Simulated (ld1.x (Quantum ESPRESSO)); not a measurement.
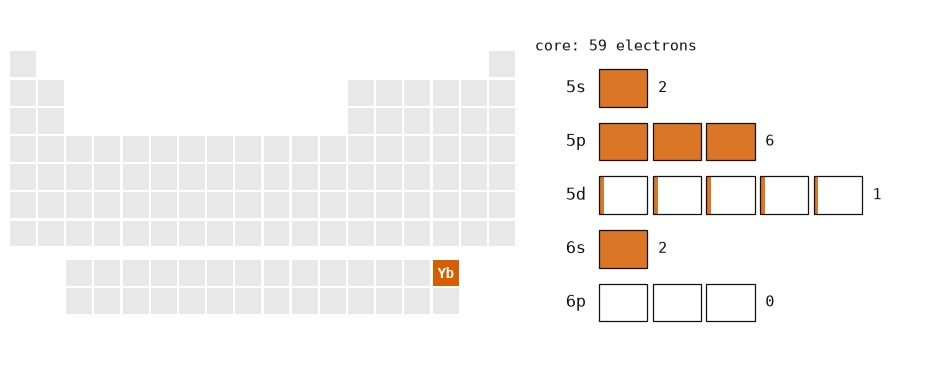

*Left, the place of ytterbium in the periodic table; right, the valence shells of the reference configuration: a box for each of the 2l + 1 orbitals, shaded by the share of the shell that is filled, with the electron count at the right. The shells are those of the unaltered input.*

**Run report: Yb, pseudopotential generation**

Ytterbium (Yb, Z = 70), core [Kr] 4d10 4f13, reference valence 5s2 5p6 5d1 6s2 6p0, valence charge 11. (This line and the method describe the unaltered input from which the odd one was made.) Level asked for: PAW potential, LDA (PZ), scalar-relativistic, made with ld1.x (Quantum ESPRESSO) 7.5.

Outcome:

```
quantity                      value
 outcome     refused by the program
hardware  1 CPU thread, shared host
```

What went wrong:

This input holds a deliberate fault: functional typed as noxc. The generator stopped with the message “set_dft_from_name: NOXC: unrecognized dft”. The open f shell is frozen into the core, so the potential fits one valence alone and carries no f magnetism.

Input:
```
 &input
   title='Yb', zed=70., rel=1, dft='noxc', iswitch=3,
   config='[Xe] 4f13 5d1 6s2 6p0',
   nld=3, rlderiv=3.90, eminld=-6.0, emaxld=5.0, deld=0.02
 /
 &inputp
   pseudotype=3, lpaw=.true., tm=.true., lloc=-2, rcloc=1.80,
   nlcc=.true., new_core_ps=.true., rcore=0.95,
   which_augfun='PSQ', rmatch_augfun_nc=.true.,
   file_pseudopw='Yb.UPF', file_wfcaegen='ae.wfc', file_wfcncgen='nc.wfc', file_beta='beta', file_chi='chi', file_wfcusgen='us.wfc'
 /
6
5S  1  0   2.00   0.00  1.55  1.90  0.0
6S  2  0   2.00   0.00  1.55  1.90  0.0
5P  2  1   6.00   0.00  2.15  2.60  0.0
6P  3  1   0.00   0.00  2.15  2.60  0.0
5D  3  2   1.00   0.00  3.10  3.60  0.0
5D  3  2   0.00   0.25  3.10  3.60  0.0
 &test
   configts(1)='5s2 5p6 5d1 6s2 6p0'
 /
```

Launched with:
```bash
ld1.x < Yb.in > Yb.out
```

The program's output:
```
     Program LD1 v.7.5

 %%%%%%%%%%%%%%%%%%%%%%%%%%%%%%%%%%%%%%%%%%%%%%%%%%%%%%%%%%%%%%%%%%%%%%%%%%%%%%
     Error in routine set_dft_from_name (1):
     NOXC: unrecognized dft
 %%%%%%%%%%%%%%%%%%%%%%%%%%%%%%%%%%%%%%%%%%%%%%%%%%%%%%%%%%%%%%%%%%%%%%%%%%%%%%

     stopping ...
```

The run behind this lasted 1.1 s of wall time on one thread (processor not recorded).
